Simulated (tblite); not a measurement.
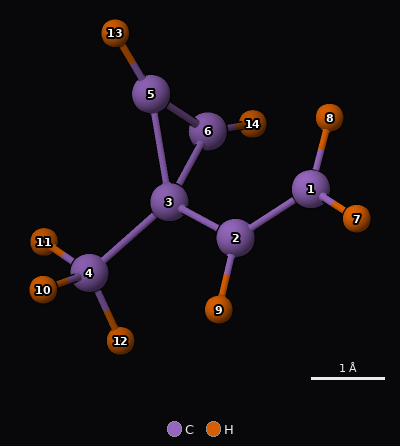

Fig. 1: The starting structure (ball-and-stick view, seen at a tilt; atoms are numbered from 1 in the order of the input).

## Run report: C$_{6}$H$_{8}$, molecular dynamics (part 1 of 2)

- system: C$_{6}$H$_{8}$ (3-methyl-3-vinyl-1-cyclopropene), SMILES C=CC1(C)C=C1
- method: GFN2-xTB Langevin dynamics, gas phase (tblite 0.8.0)

The program's output
```
t/fs     T/K   E - E0/eV
     0.0    531.9     0.0000
   525.0    792.4     1.2816
  1050.0    506.1     0.7782
  1575.0    528.3     1.1357
  2100.0    722.6     0.9966
  2625.0   1053.3     1.0713
  3150.0    603.7     1.2787
  3675.0    756.6     0.9179
  4200.0    461.8     0.9109
  4725.0    684.7     1.3901
  5250.0    723.3     1.3007
  5775.0    770.7     1.2470
  6300.0    581.4     0.9236
  6825.0    523.4     0.6484
  7350.0    480.5     1.0995
  7875.0    753.8     1.4163
  8400.0    512.5     1.3374
  8925.0    528.0     0.6780
  9450.0    751.5     1.2614
  9975.0    742.5     0.6652
 10500.0    431.7     1.3639
 11025.0    669.7     1.0044
 11550.0    487.8     0.8407
 12075.0    578.1     0.8124
 12600.0    557.9     1.1108
```

Trajectory as extended XYZ (Å, eV, eV/Å), 25 frames, from step=0 to step=8400
```
14
Properties=species:S:1:pos:R:3:forces:R:3 step=0 time_fs=0.0 energy=-456.96006 temperature=531.9
C     2.1193    0.3334    0.0664    0.0000   0.0010   0.0030
C     1.0768   -0.4004   -0.2894    0.0000   0.0000   0.0020
C    -0.3378   -0.0567   -0.0186    0.0020   0.0020  -0.0020
C    -1.3464   -1.0576   -0.5524    0.0010   0.0010   0.0010
C    -0.6771    0.7429    1.2174    0.0010   0.0000   0.0000
C    -0.7330    1.3967    0.0979    0.0000  -0.0010  -0.0010
H     3.1290    0.0349   -0.1557   -0.0030   0.0010   0.0000
H     1.9999    1.2645    0.5965    0.0010   0.0010   0.0000
H     1.2299   -1.3307   -0.8208   -0.0010  -0.0020  -0.0020
H    -1.1853   -2.0385   -0.1068    0.0010  -0.0020  -0.0010
H    -2.3597   -0.7367   -0.3206   -0.0010   0.0010   0.0000
H    -1.2540   -1.1542   -1.6335   -0.0020  -0.0010  -0.0010
H    -0.7637    0.7060    2.2752    0.0000   0.0010  -0.0010
H    -0.9007    2.2945   -0.4444    0.0010  -0.0020   0.0020
14
Properties=species:S:1:pos:R:3:forces:R:3 step=350 time_fs=525.0 energy=-455.67842 temperature=792.4
C     0.3602    3.4676   -0.5801    1.3230  -0.6520   0.2080
C     0.5158    2.1884   -0.2321   -2.6420  -0.3790  -0.7580
C    -0.7155    1.3057    0.1736    2.5520   1.1690  -1.5880
C    -0.4286   -0.0605    0.6057   -1.9230  -2.5310   1.8600
C    -2.0905    1.6532    0.4993   -1.9090   3.0280   3.0760
C    -1.9594    1.2439   -0.7017    0.0210  -0.1300  -2.6950
H     1.2515    4.0405   -0.9519   -1.4590  -0.3810   0.3560
H    -0.6161    3.8492   -0.3953   -0.0420   0.9970   0.0470
H     1.3251    1.6402   -0.6596    0.6210  -0.3880   0.6580
H    -0.9226   -0.1990    1.6756    0.8540  -0.1070  -1.8630
H    -1.0066   -0.7256   -0.1224    0.9530   0.1960   1.2280
H     0.5653   -0.4005    0.7065    1.0900  -0.0980  -0.1300
H    -2.6367    2.1757    1.3510    0.6030  -1.1420  -1.6220
H    -2.2295    0.9145   -1.7150   -0.0420   0.4180   1.2230
14
Properties=species:S:1:pos:R:3:forces:R:3 step=700 time_fs=1050.0 energy=-456.18188 temperature=506.1
C    -0.7640    3.6404    0.7493    0.9560  -1.0880   0.1240
C     0.0117    2.5694    0.9703    0.9110   1.1980   1.4390
C    -0.3747    1.2577    0.4015   -0.1200  -0.2350   0.0040
C    -0.2753   -0.0558    1.2097    2.9440   1.8800  -0.6240
C    -1.6673    1.3256   -0.3467    0.5490  -0.3700  -0.6960
C    -0.6009    1.1432   -1.0786   -0.4640  -0.9500  -0.5390
H    -0.6331    4.6190    1.1548    0.2290   0.1120   0.0620
H    -1.5507    3.4743    0.0544   -0.6680   0.3570  -0.2610
H     0.8930    2.6931    1.6947   -1.2230  -0.5630  -1.1280
H     0.2420   -0.8544    0.6725   -0.6470   0.0280  -0.1900
H     0.4203    0.2068    2.0012   -0.2870  -0.3390   0.7170
H    -1.2470   -0.2356    1.5165   -1.3560  -0.9790   0.8050
H    -2.6872    1.3051   -0.1533   -0.9680   0.2120  -0.1100
H    -0.2723    0.6578   -1.9877    0.1440   0.7370   0.3980
14
Properties=species:S:1:pos:R:3:forces:R:3 step=1050 time_fs=1575.0 energy=-455.82437 temperature=528.3
C    -0.5268    3.0314   -0.6821   -1.1360   0.1050   0.1140
C    -0.2040    2.0314    0.1317    0.7790  -1.4570  -0.0700
C    -0.0780    0.4734   -0.1346   -0.7860   2.9890   0.9110
C     1.3323   -0.0390    0.0972   -1.2320  -1.7480  -0.4050
C    -1.4397   -0.1281    0.3256    1.4790  -0.9550  -1.8710
C    -1.0289   -0.2558   -0.9425   -0.8870  -0.1770   0.1640
H    -0.7506    4.0337   -0.2914    0.5150  -0.4460   0.0370
H    -0.9036    2.9723   -1.7247    0.7000  -0.5360   0.8120
H     0.0642    2.1568    1.2159   -0.2910   0.4620  -1.1910
H     1.9923    0.6940   -0.2946    0.7310   0.4790   0.1400
H     1.3407   -0.1845    1.1645    1.0720  -0.2430   0.2480
H     1.5305   -1.0218   -0.4820   -0.4420   1.3890   1.1120
H    -2.1170   -0.3735    1.1307    0.4500   0.1070  -0.6160
H    -0.9159   -0.6343   -1.9532   -0.9540   0.0320   0.6130
14
Properties=species:S:1:pos:R:3:forces:R:3 step=1400 time_fs=2100.0 energy=-455.96343 temperature=722.6
C     2.9077    2.1067   -1.2728    2.3790  -0.4920   1.4800
C     3.1021    0.9599   -0.6212    0.2410   0.2540  -1.2640
C     2.1650   -0.1674   -0.6352    0.0270   0.2260  -1.8970
C     2.9011   -1.4634   -0.3285   -1.3650  -2.0070   1.2710
C     0.7125    0.0534   -0.3099    0.3700   0.1870   2.7950
C     0.8906   -0.0019   -1.5692    0.5730   0.0540  -2.1270
H     3.6940    2.8428   -1.2309    0.0450   0.1290  -0.1320
H     2.1050    2.3517   -1.8485   -2.1460   0.4930  -0.8980
H     4.1189    0.6912   -0.3383   -0.3660   0.4200   0.5660
H     2.2065   -1.8628    0.4614    1.0660  -0.1970   0.0000
H     2.9483   -2.3525   -1.0084   -0.1480   1.3110  -0.3030
H     3.9282   -1.3647    0.0860   -0.9580   0.3060  -0.2850
H     0.2753    0.2171    0.6614   -0.5010  -0.1110  -0.6650
H     0.4531    0.1896   -2.5824    0.7830  -0.5740   1.4580
14
Properties=species:S:1:pos:R:3:forces:R:3 step=1750 time_fs=2625.0 energy=-455.88879 temperature=1053.3
C     4.9487    1.6732   -0.0509   -1.0400  -1.5230  -0.4880
C     4.7774    0.3850   -0.3074   -3.4330   0.0290   1.9520
C     3.5241   -0.4744    0.1058    0.1110   2.7950  -2.0060
C     3.8735   -1.9148    0.4116    0.0490   0.2480   2.1160
C     2.1656    0.2357    0.3789    1.4440  -0.8400   0.1920
C     2.2646   -0.2059   -0.8367    2.5370   0.2040   3.5450
H     5.7589    2.1475   -0.5040    0.9460   0.9640  -0.1010
H     4.1268    2.1800    0.3881   -0.0590   0.6690   0.4210
H     5.4348   -0.2076   -0.8081    1.9310  -1.2140  -1.1960
H     3.0434   -2.3907   -0.1007    0.5320  -1.1880   0.4400
H     4.9159   -2.2454    0.1461   -1.3330   0.4920  -0.3540
H     3.8732   -2.0715    1.5680   -0.4430   0.0090  -1.8050
H     1.5770    0.7277    1.1104    0.0420   0.0500   0.1790
H     1.8196   -0.4994   -1.6719   -1.2830  -0.6950  -2.8930
14
Properties=species:S:1:pos:R:3:forces:R:3 step=2100 time_fs=3150.0 energy=-455.68133 temperature=603.7
C     6.7003    1.1839   -1.2556    1.2950   1.5770  -4.1940
C     6.4984    0.2934   -0.3521    0.2190  -2.2750   1.4130
C     5.2784    0.3077    0.5528    1.4000  -0.4500  -0.9990
C     5.4839   -0.6305    1.6675   -3.4330  -1.1940   1.7320
C     4.6522    1.6309    0.6283    1.3150   4.1650   1.2940
C     3.9350    0.7341    0.0509   -2.1190  -0.5360  -1.6840
H     7.4715    1.0224   -2.0664   -0.2230   0.2270   1.3640
H     6.1132    2.0248   -1.6060   -0.5320  -0.2210   0.6840
H     7.3847   -0.4376   -0.2373   -1.9090   0.6470   0.1660
H     5.2654   -1.6687    1.3919    0.1710   0.1090  -0.2630
H     6.4688   -0.5208    1.8685    2.9240  -0.1260   1.3840
H     4.8397   -0.4997    2.6176    0.8980   0.3520  -1.3970
H     5.0671    2.7218    0.8584   -1.5590  -2.5720  -0.4070
H     2.9903    0.4872   -0.5083    1.5530   0.2970   0.9060
14
Properties=species:S:1:pos:R:3:forces:R:3 step=2450 time_fs=3675.0 energy=-456.04220 temperature=756.6
C     7.2641    0.3892   -3.2285    0.7550  -1.6940  -2.2200
C     6.5969    0.7480   -2.1892   -2.8440  -1.1850   2.2510
C     6.9282    1.6074   -1.0599   -0.6810  -0.5860  -0.2930
C     6.1833    1.3634    0.2399    2.5930   2.0790   1.7920
C     8.2196    2.2799   -1.2982   -0.2190   1.8420   0.7330
C     7.1457    3.0106   -1.4305    0.3410   1.3770  -0.6740
H     6.9044   -0.5189   -3.8396    0.7730   1.9420   0.5990
H     8.1822    0.9185   -3.4367    0.1490  -0.4760  -0.3880
H     5.6448    0.2758   -1.9645   -0.1870  -0.4740  -0.3740
H     5.8446    2.3342    0.6535   -0.1460  -0.2080  -0.4900
H     5.3751    0.7495    0.1394   -1.8640  -1.6090  -0.3620
H     6.8160    1.0262    1.0935   -0.0810  -0.3660  -0.8050
H     9.2371    2.4459   -1.2329    1.2820  -0.4740   0.1940
H     6.6472    3.9148   -1.7061    0.1270  -0.1680   0.0380
14
Properties=species:S:1:pos:R:3:forces:R:3 step=2800 time_fs=4200.0 energy=-456.04913 temperature=461.8
C     7.1163    1.1279   -3.0995   -1.2830  -1.0350  -3.0300
C     7.4396    1.4072   -1.8684   -0.0330   0.3490   2.0720
C     8.6431    2.2651   -1.4722   -0.6260   0.6940  -1.1940
C     8.3754    3.4711   -0.4903   -0.3620  -2.0340  -0.3030
C    10.0257    1.7670   -1.8108    1.5560  -0.5210   1.5850
C     9.5586    2.5893   -2.6837   -0.9720  -0.9070   2.1250
H     6.0961    0.7167   -3.3515    1.1780   0.0510   0.5960
H     7.6798    1.1872   -4.0806   -0.2610   0.5560   1.6390
H     6.6906    1.0108   -1.0978    1.2230   1.1120  -0.6670
H     7.6574    4.2171   -0.8195   -0.0030  -0.2610  -0.5210
H     7.9572    3.0384    0.4276    0.3530   0.2470  -0.0030
H     9.3150    3.9484   -0.3315    0.5200   0.2900   0.3740
H    10.9693    1.3058   -1.4565   -1.3320   0.2230  -0.1850
H     9.6198    2.8666   -3.6426    0.0440   1.2360  -2.4870
14
Properties=species:S:1:pos:R:3:forces:R:3 step=3150 time_fs=4725.0 energy=-455.56993 temperature=684.7
C     7.9328   -0.2934   -1.0831   -4.1680   1.3160  -0.2090
C     7.4860    0.9538   -1.4327    0.5400  -0.1400  -0.4840
C     8.4538    2.0569   -1.8170    1.4150  -0.5830   1.1000
C     7.9981    3.4284   -2.3587    1.9550   1.1100   0.7490
C     9.8913    1.8346   -1.1297   -1.3780   0.2300  -3.9230
C     9.7334    1.5522   -2.4404    1.2160  -2.0800   1.6280
H     7.1489   -1.0827   -0.7947    1.3050   1.2260  -0.5390
H     8.9250   -0.5971   -1.0615    1.2180  -0.1120   0.1810
H     6.4282    1.2983   -1.6343    1.1040  -0.9860   0.7430
H     7.7449    3.1857   -3.3706   -0.7250   0.4930  -0.4530
H     7.3113    4.1081   -1.8132   -0.2630  -1.3610  -0.2270
H     8.8951    4.1667   -2.4155   -0.8460  -1.5150  -0.0750
H    10.6787    1.9502   -0.4364   -0.3320   0.2120   0.5750
H    10.1582    0.7128   -3.1311   -1.0420   2.1910   0.9330
14
Properties=species:S:1:pos:R:3:forces:R:3 step=3500 time_fs=5250.0 energy=-455.65936 temperature=723.3
C     9.0147   -0.3208    1.2341   -0.8850   0.4600   1.8660
C     8.4430    0.2240    0.1697   -3.1950  -2.1150   1.0050
C     8.9351    1.0725   -0.8439   -1.1360  -0.8060  -0.7980
C     7.8788    1.6396   -1.7954   -0.5980  -0.4350  -1.0310
C    10.2939    1.4610   -0.5217    1.6380  -0.7350  -1.6470
C    10.2001    0.3423   -1.2515    1.3510   2.3820   0.1660
H     8.3386   -0.8215    1.9689    0.8660  -0.0950  -0.9300
H     9.9457    0.0128    1.7032   -0.2740  -0.1410  -0.6050
H     7.4643   -0.1795   -0.1849    0.2810   0.0340   0.9950
H     7.9287    1.0666   -2.7961    0.1020   1.2870   1.2930
H     6.7624    1.6103   -1.5206    1.8060  -0.4740   0.3100
H     8.0840    2.6957   -1.8480    0.1340   0.3340  -0.8390
H    10.8365    2.1730    0.0497    0.1940  -0.0510  -0.1270
H    10.6675   -0.4465   -1.8115   -0.2840   0.3560   0.3420
14
Properties=species:S:1:pos:R:3:forces:R:3 step=3850 time_fs=5775.0 energy=-455.71306 temperature=770.7
C     9.4176    0.7471    1.7119   -3.1160  -4.1910  -1.2370
C     8.6992   -0.1451    0.8810    3.0560   4.1690   3.0290
C     8.5316    0.2497   -0.5160    2.5840  -0.5270  -1.7550
C     7.0814    0.2366   -0.9249    1.2590   1.3400  -2.6420
C     9.7200    1.0805   -1.1953   -1.3730  -1.7250   1.0860
C     9.6424   -0.2078   -1.4532   -0.2280   1.0010   0.6280
H     9.5448    0.7948    2.7736   -0.1510  -0.9180   0.2180
H     9.7544    1.5909    1.2758    1.0940   2.3840  -1.4680
H     8.2462   -1.0097    1.2384   -0.6040  -1.1600   0.5410
H     6.7467   -0.6256   -1.5423    0.2860   0.4650   0.7900
H     6.6735    0.3548    0.0197   -1.9810   0.1150   1.0620
H     6.9939    1.1601   -1.5683   -0.6380  -0.8580   0.6420
H    10.3024    1.9610   -1.0205   -0.3390  -0.1570  -0.5380
H    10.0342   -1.1137   -1.8409    0.1510   0.0610  -0.3530
14
Properties=species:S:1:pos:R:3:forces:R:3 step=4200 time_fs=6300.0 energy=-456.03645 temperature=581.4
C     8.5731    0.8904    2.4265    0.8640  -0.0180   0.3780
C     7.8428    0.1217    1.5927    2.7370   1.1780   2.1650
C     8.3869   -1.1373    1.0882    0.5650   0.0950   1.2640
C     7.3610   -2.0528    0.5570   -0.5590   0.2560  -1.5150
C     9.8506   -1.2746    0.8746    1.9980   1.2480  -2.3380
C     9.4835   -1.9201    1.9098   -1.0140   0.3980   0.4600
H     8.2233    1.7781    2.8831   -1.0490   0.8290  -0.1320
H     9.6112    0.8336    2.8564   -0.9650  -1.1220  -1.0480
H     6.8998    0.5238    1.3592   -0.9890  -0.2310  -0.4740
H     6.7556   -2.3356    1.4322    0.3860  -0.9550  -0.6800
H     6.6445   -1.5259   -0.1058    0.3960  -0.2220   0.0490
H     7.9614   -2.7452   -0.0643   -1.2200  -0.5750   0.7110
H    10.7083   -0.8783    0.2824   -1.1750  -0.5910   0.5590
H     9.6853   -2.5601    2.7087    0.0260  -0.2900   0.6030
14
Properties=species:S:1:pos:R:3:forces:R:3 step=4550 time_fs=6825.0 energy=-456.31164 temperature=523.4
C     7.9947    0.7650    3.4185    1.3970   0.0930   2.9240
C     8.0400   -0.0163    2.3962    1.0670  -1.7380  -2.0160
C     9.1755   -0.9836    2.0662   -0.7800   0.3350   0.3440
C     8.8782   -1.9341    0.8905    2.7190   0.6000   0.0580
C    10.6075   -0.4816    2.2563   -0.2660  -0.6070   0.6380
C    10.1905   -1.4052    3.1143   -0.0480   2.3790  -2.2650
H     7.3843    1.5812    3.5597   -1.7370   1.2450  -0.1260
H     8.5980    0.6503    4.3392    0.2710  -0.1530  -0.9050
H     7.2826    0.0734    1.6261    0.1960   0.0960  -0.1770
H     9.8271   -1.7986    0.2627   -1.3630  -0.7730   0.3550
H     8.7823   -2.9577    1.2181    0.1260  -0.2330   0.0590
H     8.0409   -1.6933    0.2912   -0.7450   0.4960  -0.3200
H    11.4151    0.1856    1.9164   -0.9900  -0.7650   0.2400
H    10.3353   -1.7602    4.0656    0.1530  -0.9740   1.1920
```

Time and hardware: the tblite run behind this (14 atoms in its input) took 40 s (wall time) on one thread of Arm Neoverse V1, with a peak memory of 0.3 GiB. The host was shared, so the time is rough.
